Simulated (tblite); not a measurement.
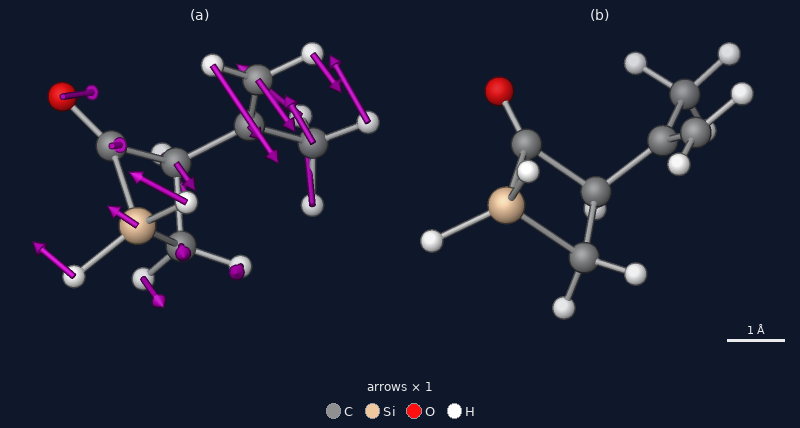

The structure of C6H10OSi before (left) and after (right) a relaxation, at one scale. The purple arrows give the displacements, at their true length.

A ball-and-stick model, seen from a free direction.

Level of theory: GFN2-xTB geometry optimisation, gas phase in tblite 0.8.0. 

What changed between the two?

Over 199 geometry steps the energy falls by 0.503 eV. The largest move after the best rigid fit is that of an H atom, 2.12 Å. By element the largest moves are H 2.12 Å, O 1.22 Å, C 1.15 Å, Si 0.66 Å. Among the contacts that change: C–Si 1.854 → 1.934 Å, C–C 1.493 → 1.534 Å, C–O 1.228 → 1.201 Å, C–C 1.519 → 1.543 Å. Bond angles that change, for instance: C–C–C 116.2° → 105.1°, H–C–H 115.4° → 106.8°, C–C–C 108.8° → 117.1°. Among other motions, torsion angles change about C–C by about 85°. The run took 4.7 s on 1 thread of Intel(R) Xeon(R) Processor @ 2.50GHz (shared host).
